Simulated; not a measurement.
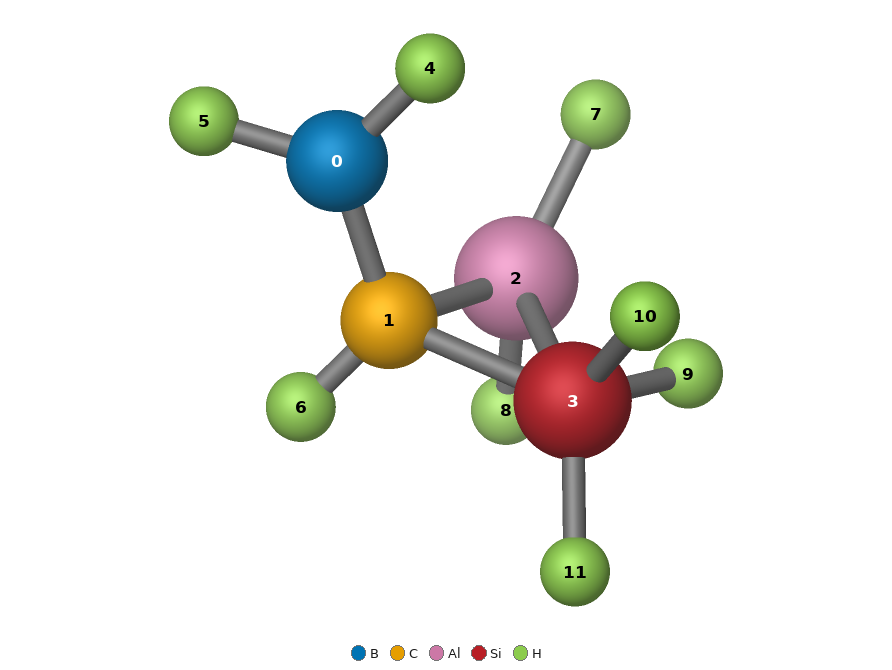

Starting geometry of the run. Atoms are numbered from 0, in the order of the input.

Input:

```yaml
crystal:
  periodic: [false, false, false]
  atoms:
    - {symbol: B, position_ang: [-1.704045, 0.371996, 0.391574]}
    - {symbol: C, position_ang: [-0.227717, 0.674265, 0.419863]}
    - {symbol: Al, position_ang: [0.617330, -1.113706, 0.858628]}
    - {symbol: Si, position_ang: [0.749540, 0.546872, -1.142146]}
    - {symbol: H, position_ang: [-2.164997, -0.323831, -0.472999]}
    - {symbol: H, position_ang: [-2.437433, 0.775640, 1.250438]}
    - {symbol: H, position_ang: [0.142258, 1.410253, 1.134514]}
    - {symbol: H, position_ang: [-0.142270, -2.454727, 0.514418]}
    - {symbol: H, position_ang: [1.932411, -1.018834, 1.731877]}
    - {symbol: H, position_ang: [1.459205, -0.828861, -0.984960]}
    - {symbol: H, position_ang: [-0.017591, 0.399426, -2.397917]}
    - {symbol: H, position_ang: [1.870307, 1.506207, -1.269291]}
basis:
  gaussian: {orbitals: "6-31G*"}
magnetization: {spin_polarized: true, initial_magnetization: 0}
hamiltonian: {xc: {name: r2SCAN}, dispersion: d3bj}
md: {timestep: 2 fs, n_steps: 50, ensemble: nvt_nose_hoover, temperature: 500, initial_velocities: maxwell_boltzmann, seed: 525}
```

It was started with:

```sh
dft run in.yaml --threads 2 --pin off --events-out ev --progress --plain --max-ram 4352MiB
```

Output (its end):

```
mean field -16313.32778103 eV, -599.5037383820 hartree, gradient 1.4e-5 eV, S^2 0.000000; 1 other end points of the search recorded, 0 dependent functions left out
the calculation of the forces begins
reference -16313.32779806 eV, -599.5037390079 hartree; 23, 23 occupied and 61, 61 virtual orbitals, 1078 factors
md step    50: t =   100.00 fs  T =   278.9 K  F+E_penalty+E_count = -16313.40459304 eV  E_kin = 0.360550 eV  conserved = -16313.21489090 eV  (30 SCF iters, 3 dispersion substeps)
Total energy: -16313.40461007 eV, -599.5065617973 hartree
Atom 0 at    -1.699769     0.379742     0.389931 Å, force     0.485146     2.090269     1.813745 eV/Å
Atom 1 at    -0.184698     0.524866     0.392317 Å, force    -1.560334    -1.230623    -2.164996 eV/Å
Atom 2 at     0.594452    -1.143592     0.951074 Å, force     0.856607    -0.755399     0.504870 eV/Å
Atom 3 at     0.738182     0.619321    -1.225246 Å, force     0.978599    -1.403801     0.446452 eV/Å
Atom 4 at    -2.251209    -0.284883    -0.349641 Å, force    -0.930309    -1.010616    -1.106528 eV/Å
Atom 5 at    -2.298287     1.090742     1.236901 Å, force     0.221257    -0.901226    -0.691006 eV/Å
Atom 6 at     0.189052     1.178555     1.082998 Å, force     1.027878     2.288897     1.873518 eV/Å
Atom 7 at    -0.088879    -2.554932     0.645568 Å, force     0.113407     0.119962    -0.066856 eV/Å
Atom 8 at     1.864938    -0.959386     1.989036 Å, force    -0.497944    -0.134931    -0.519922 eV/Å
Atom 9 at     1.688518    -0.618167    -1.223841 Å, force    -0.497507    -0.031424    -0.025058 eV/Å
Atom 10 at     0.057561     0.531747    -2.533232 Å, force    -0.252709     0.160576     0.046310 eV/Å
Atom 11 at     1.850592     1.560124    -1.155059 Å, force     0.055909     0.808315    -0.110530 eV/Å
Dipole moment:     0.084206     0.183935    -0.131107 e Å
```

Self-consistency was reached.

Time and hardware: the run behind this (12 atoms in its input) took 4.4 min of wall time on 2 threads of Arm Neoverse V2. The host was shared, and the program was a development build.
